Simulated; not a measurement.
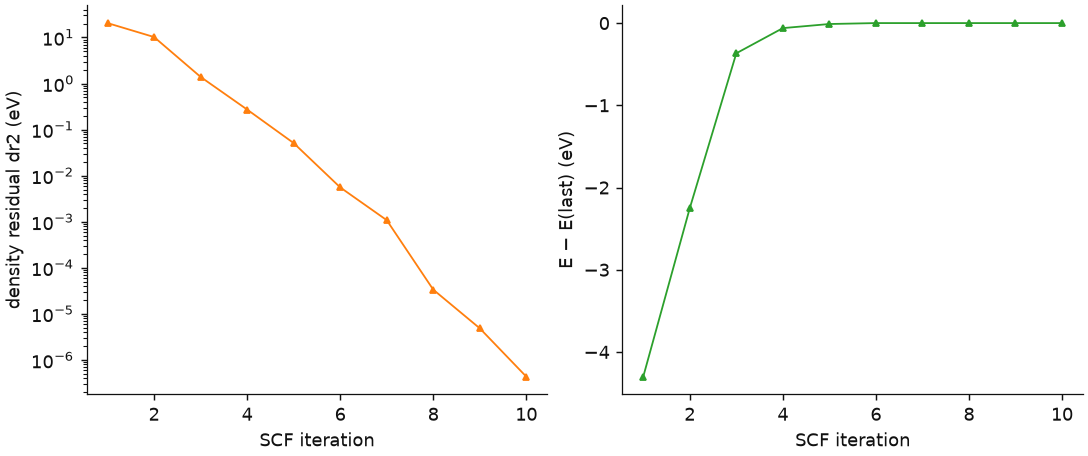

The plot shows the SCF iterations of a calculation: density residual dr2, Harris–Foulkes energy less its last value.

Zn₃Se (8 atoms in the cell), run with an electronic-structure code.

```
crystal:
  lattice:
    - [7.0404503593, 0.0, 0.0]
    - [-3.5202251796, 6.0972088652, 0.0]
    - [0.0, 0.0, 3.5969482507]
  atoms:
    - { symbol: Zn, position: [0.8372490548, 0.6744981096, 0.25] }
    - { symbol: Zn, position: [0.1627509452, 0.8372490548, 0.75] }
    - { symbol: Zn, position: [0.3255018904, 0.1627509452, 0.25] }
    - { symbol: Zn, position: [0.1627509452, 0.3255018904, 0.75] }
    - { symbol: Zn, position: [0.8372490548, 0.1627509452, 0.25] }
    - { symbol: Zn, position: [0.6744981096, 0.8372490548, 0.75] }
    - { symbol: Se, position: [0.3333333333, 0.6666666667, 0.25] }
    - { symbol: Se, position: [0.6666666667, 0.3333333333, 0.75] }
basis:
  ecutwfc: 420
kpoints:
  mp_grid: { grid: [6, 6, 10] }
hamiltonian:
  xc: pbe
  pseudopotentials: { kind: paw_fr }
scf:
  occupations: { method: tetrahedron_uncorrected }
output:
  forces: true
  eigenvalues: true
  stress: true
magnetization:
  noncollinear: true
  spin_orbit: true
```

Command:
```bash
dft run input.yaml --threads 1 --pin off --max-ram 2560MiB --backend cpu --events-out ev --progress --plain --runs-dir out
```

**Was self-consistency reached?**

It was still iterating, at step 10, when the time limit ended it. The residual is still falling at the last step (down to 4 × 10⁻⁷).

**Read the residual at the first and at the last step drawn.**

It starts near 20 and ends near 4 × 10⁻⁷ eV.

Timing: the run behind this (8 atoms in its input) was stopped at its time limit after 3.3 min of wall time on one thread of Arm Neoverse V2, with a peak memory of 1.5 GiB. The host was shared with other jobs. The program was a development build.
